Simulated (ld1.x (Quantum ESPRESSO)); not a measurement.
# Osmium: generating and testing a PAW potential

Task: generate the file, and judge it by its errors in other configurations, its logarithmic derivatives, its ghosts and its cutoff.

Program: ld1.x (Quantum ESPRESSO) 7.5. Reference atom: PBE, scalar-relativistic, spherical and spin-unpolarised. All values are calculated.

### Step 1. Starting point

Typed settings, in words:

```json
{"element": "osmium (Os, Z = 76)", "type": "PAW", "frozen core": "[Kr] 4d10", "valence charge": "30", "reference configuration": "4f14 5s2 5p6 5d6 6s2 6p0", "partial waves": "5s (bound): rcut 1.30, rcutus 1.45 bohr; 6s (bound): rcut 1.30, rcutus 1.45 bohr; 5p (bound): rcut 1.80, rcutus 2.15 bohr; 6p (bound, empty): rcut 1.80, rcutus 2.15 bohr; 5d (bound): rcut 1.55, rcutus 1.75 bohr; 5d channel at 1.05 Ry: rcut 1.55, rcutus 1.75 bohr; 4f (bound): rcut 0.95, rcutus 1.05 bohr; 4f channel at -3.25 Ry: rcut 0.95, rcutus 1.05 bohr", "local potential": "all-electron potential smoothed inside 2.05 bohr (lloc = -1)", "core correction": "a·sin(br)/r model core, default radius (core density twice the valence density)", "augmentation charge": "PSQ, inside the norm-conserving radii"}
```

An earlier all-electron run gives the scale for the radii.

All-electron outer shells of the reference configuration (PBE, scalar-relativistic, ld1.x):

```csv
shell,level (eV),outermost node (bohr),outermost maximum (bohr)
4p,-471.68,0.23,0.42
4d,-272.86,0.21,0.44
5s,-91.55,0.51,0.91
4f,-51.98,–,0.40
5p,-50.84,0.55,1.03
5d,-6.25,0.60,1.36
6s,-6.15,1.20,2.48
6p,-1.27,1.44,3.56
```

### Step 2. Generation

Contents of Os.in:

```
 &input
   title='Os', zed=76., rel=1, dft='PBE', iswitch=3,
   config='[Xe] 4f14 5d6 6s2 6p0',
   nld=4, rlderiv=2.35, eminld=-9.0, emaxld=5.0, deld=0.04
 /
 &inputp
   pseudotype=3, lpaw=.true., tm=.true., lloc=-1, rcloc=2.05,
   nlcc=.true.,
   which_augfun='PSQ', rmatch_augfun_nc=.true.,
   file_pseudopw='Os.UPF', file_wfcaegen='ae.wfc', file_wfcncgen='nc.wfc', file_beta='beta', file_chi='chi', file_wfcusgen='us.wfc'
 /
8
5S  1  0   2.00   0.00  1.30  1.45  0.0
6S  2  0   2.00   0.00  1.30  1.45  0.0
5P  2  1   6.00   0.00  1.80  2.15  0.0
6P  3  1   0.00   0.00  1.80  2.15  0.0
5D  3  2   6.00   0.00  1.55  1.75  0.0
5D  3  2   0.00   1.05  1.55  1.75  0.0
4F  4  3  14.00   0.00  0.95  1.05  0.0
4F  4  3   0.00  -3.25  0.95  1.05  0.0
 &test
   configts(1)='4f14 5s2 5p6 5d6 6s2 6p0'
 /
```

Started as:

```sh
ld1.x < Os.in > Os.out
```

Output in Os.out (without the banner and most projector matrices):

```text
     Program LD1 v.7.5
     --------------------------- All-electron run ----------------------------

     Os
     scalar relativistic calculation

     atomic number is 76.00
     dft =PBE   lsd =0 sic =0 latt =0  beta=0.20 tr2=1.0E-14
     Exchange-correlation= PBE
                           (   1   4   3   4   0   0   0)
     mesh =1275 r(mesh) =  98.91557 a.u. xmin = -7.00 dx = 0.01250
     1 Ry =  13.60569312 eV, c = 137.03599908

     n l     nl                  e(Ry)          e(Ha)          e(eV)
     1 0     1S 1( 2.00)     -5430.1462     -2715.0731    -73880.9027
     2 0     2S 1( 2.00)      -945.6987      -472.8494    -12866.8869
     2 1     2P 1( 6.00)      -823.3600      -411.6800    -11202.3830
     3 0     3S 1( 2.00)      -220.0785      -110.0393     -2994.3208
     3 1     3P 1( 6.00)      -184.1637       -92.0819     -2505.6750
     4 0     4S 1( 2.00)       -46.4449       -23.2225      -631.9155
     4 1     4P 1( 6.00)       -34.6678       -17.3339      -471.6795
     3 2     3D 1(10.00)      -144.0773       -72.0387     -1960.2717
     5 0     5S 1( 2.00)        -6.7289        -3.3645       -91.5514
     5 1     5P 1( 6.00)        -3.7366        -1.8683       -50.8392
     4 2     4D 1(10.00)       -20.0549       -10.0275      -272.8609
     4 3     4F 1(14.00)        -3.8204        -1.9102       -51.9789
     5 2     5D 1( 6.00)        -0.4597        -0.2299        -6.2549
     6 0     6S 1( 2.00)        -0.4518        -0.2259        -6.1465
     6 1     6P 1( 0.00)        -0.0933        -0.0466        -1.2693

     final scf error:  2.4E-15 reached in  25 iterations

     Etot =  -34507.716204 Ry,  -17253.858102 Ha, -469501.397054 eV

     Ekin =   38256.971299 Ry,   19128.485650 Ha,  520512.611316 eV
     Encl =  -85532.524044 Ry,  -42766.262022 Ha,-1163729.274172 eV
     Eh   =   13444.156886 Ry,    6722.078443 Ha,  182917.072883 eV
     Exc  =    -676.320346 Ry,    -338.160173 Ha,   -9201.807080 eV

     normalization and overlap integrals

     s(1S/1S) =  1.000000  <r> =   0.0177  <r2> =    0.0004  r(max) =   0.0110
     s(2S/2S) =  1.000000  <r> =   0.0749  <r2> =    0.0066  r(max) =   0.0636
     s(2P/2P) =  1.000000  <r> =   0.0673  <r2> =    0.0055  r(max) =   0.0520
     s(3S/3S) =  1.000000  <r> =   0.1939  <r2> =    0.0430  r(max) =   0.1794
     s(3P/3P) =  1.000000  <r> =   0.1945  <r2> =    0.0439  r(max) =   0.1772
     s(4S/4S) =  1.000000  <r> =   0.4318  <r2> =    0.2104  r(max) =   0.4042
     s(4P/4P) =  1.000000  <r> =   0.4594  <r2> =    0.2400  r(max) =   0.4250
     s(3D/3D) =  1.000000  <r> =   0.1762  <r2> =    0.0364  r(max) =   0.1450
     s(5S/5S) =  1.000000  <r> =   1.0059  <r2> =    1.1360  r(max) =   0.9110
     s(5P/5P) =  1.000000  <r> =   1.1696  <r2> =    1.5498  r(max) =   1.0323
     s(4D/4D) =  1.000000  <r> =   0.4890  <r2> =    0.2767  r(max) =   0.4357
     s(4F/4F) =  1.000000  <r> =   0.5565  <r2> =    0.3822  r(max) =   0.4042
     s(5D/5D) =  1.000000  <r> =   1.8168  <r2> =    3.9997  r(max) =   1.3590
     s(6S/6S) =  1.000000  <r> =   2.9803  <r2> =   10.1824  r(max) =   2.4763
     s(6P/6P) =  1.000000  <r> =   4.6965  <r2> =   26.2011  r(max) =   3.5582

     ------------------------ End of All-electron run ------------------------

     --------------------- Generating PAW atomic setup --------------------

      Generating local potential from pseudized AE potential:
      Matching radius rcloc =   2.0500

      Local pseudo, rcloc= 2.053 Estimated cut-off energy=     5.98 Ry

      Computing core charge for nlcc:

       r > 0.29 : true rho core
       r < 0.29 : rho core = a sin(br)/r    a= 184.92  b=   7.32

      Integrated core pseudo-charge :  24.31
      Wfc-us  5S rcutus= 1.447  Estimated cut-off energy=    25.71 Ry
      Wfc-us  6S rcutus= 1.447  Estimated cut-off energy=    49.69 Ry
      Wfc-us  5P rcutus= 2.158  Estimated cut-off energy=    18.94 Ry
      Wfc-us  6P rcutus= 2.158  Estimated cut-off energy=    35.39 Ry
      Wfc-us  5D rcutus= 1.767  Estimated cut-off energy=    36.58 Ry
      Wfc-us  5D rcutus= 1.767  Estimated cut-off energy=    42.84 Ry
      Wfc-us  4F rcutus= 1.045  Estimated cut-off energy=   148.51 Ry
      Wfc-us  4F rcutus= 1.045  Estimated cut-off energy=   161.72 Ry

     Required augmentation: PSQ   radius:    2.150000

     Q pseudized with Bessel functions
     Expected ecutrho=     669.0429 due to l1=  2   l2=  3

     Estimated PAW energy =-1482.712949 Ryd

     The PAW screened D coefficients
     3.94037     1.48423     0.00000     0.00000     0.00000     0.00000
     0.00000     0.00000
     1.48423     0.45052     0.00000     0.00000     0.00000     0.00000
     0.00000     0.00000
     0.00000     0.00000    -2.37374     0.40164     0.00000     0.00000
     0.00000     0.00000
     0.00000     0.00000     0.40164    -0.12572     0.00000     0.00000
     0.00000     0.00000
     0.00000     0.00000     0.00000     0.00000    -0.66971    -0.50155
     0.00000     0.00000
     0.00000     0.00000     0.00000     0.00000    -0.50155    -0.36953
     0.00000     0.00000
     0.00000     0.00000     0.00000     0.00000     0.00000     0.00000
   -10.18366    -5.06928
     0.00000     0.00000     0.00000     0.00000     0.00000     0.00000
    -5.06928    -2.55398

     The PAW descreened D coefficients (US)
    -5.44908    -1.88783     0.00000     0.00000     0.00000     0.00000
     0.00000     0.00000
    -1.88783    -0.57203     0.00000     0.00000     0.00000     0.00000
     0.00000     0.00000
     0.00000     0.00000     1.98169    -0.81518     0.00000     0.00000
     0.00000     0.00000
     0.00000     0.00000    -0.81518    -3.77129     0.00000     0.00000
     0.00000     0.00000
     0.00000     0.00000     0.00000     0.00000    -0.67265    -0.55476
     0.00000     0.00000
     0.00000     0.00000     0.00000     0.00000    -0.55476    -0.43037
     0.00000     0.00000
     0.00000     0.00000     0.00000     0.00000     0.00000     0.00000
    -2.61164    -0.77379
     0.00000     0.00000     0.00000     0.00000     0.00000     0.00000
    -0.77379    -0.23427

     ------------------- End of pseudopotential generation -------------------

     [... the all-electron block is printed once more ...]


     Computing logarithmic derivative in   2.34090
     Computing logarithmic derivative in   2.34090
     Computing the partial wave expansion
     R is outside the sphere for l=    0 j= 0.00
     R is outside the sphere for l=    0 j= 0.00
     R is outside the sphere for l=    1 j= 0.00
     R is outside the sphere for l=    1 j= 0.00
     R is outside the sphere for l=    2 j= 0.00
     R is outside the sphere for l=    2 j= 0.00
     R is outside the sphere for l=    3 j= 0.00
     R is outside the sphere for l=    3 j= 0.00

     ---------------------- Testing the pseudopotential ----------------------

     Os
     scalar relativistic calculation

     atomic number is 76.00   valence charge is 30.00
     dft = SLA  PW   PBX  PBC   lsd =0 sic =0 latt =0  beta=0.20 tr2=1.0E-14
     mesh =1275 r(mesh) =  98.91557 xmin = -7.00 dx = 0.01250

     n l     nl             e AE (Ry)        e PS (Ry)    De AE-PS (Ry)
     4 3     4F   1(14.00)       -3.82038       -3.82024       -0.00014
     1 0     5S   1( 2.00)       -6.72891       -6.72885       -0.00006
     2 1     5P   1( 6.00)       -3.73661       -3.73657       -0.00004
     3 2     5D   1( 6.00)       -0.45972       -0.45970       -0.00003
     2 0     6S   1( 2.00)       -0.45176       -0.45175       -0.00001
     3 1     6P   1( 0.00)       -0.09329       -0.09328       -0.00001

     eps = 3.2E-15  iter =  7

     Etot =  -34507.716204 Ry,  -17253.858102 Ha, -469501.397054 eV
     Etotps = -1482.712955 Ry,    -741.356478 Ha,  -20173.337461 eV

     Ekin =    1500.649969 Ry,     750.324985 Ha,   20417.382970 eV
     Encl =   -3133.033271 Ry,   -1566.516636 Ha,  -42627.089234 eV
     Ehrt =     825.991096 Ry,     412.995548 Ha,   11238.181373 eV
     Ecxc =    -676.320749 Ry,    -338.160375 Ha,   -9201.812570 eV
     (Ecc =    -110.833900 Ry,     -55.416950 Ha,   -1507.972037 eV)

     ---------------------- End of pseudopotential test ----------------------
```

It took 3.1 s on 1 thread of Neoverse-V1, shared host. (Generation and the later configuration tests together.)

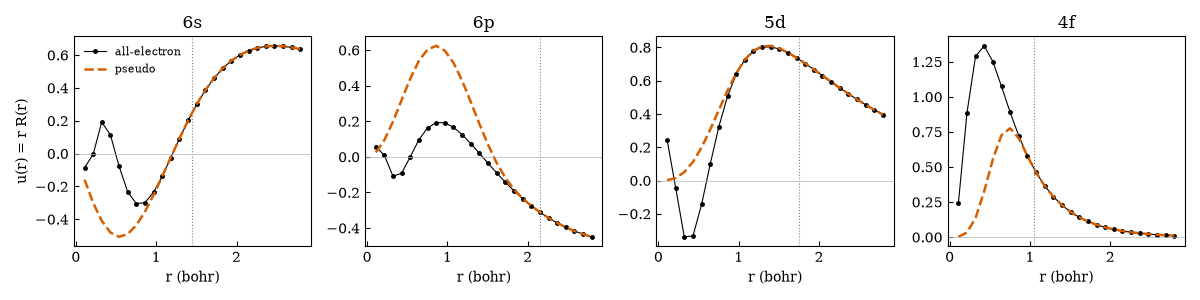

Bound waves of the atom and their pseudo partners (6s, 6p, 5d, 4f), with the matching radii dotted. The curves join 26 sampled radii, too few to resolve the innermost nodes.

(Part 1 of 2 ends here.)
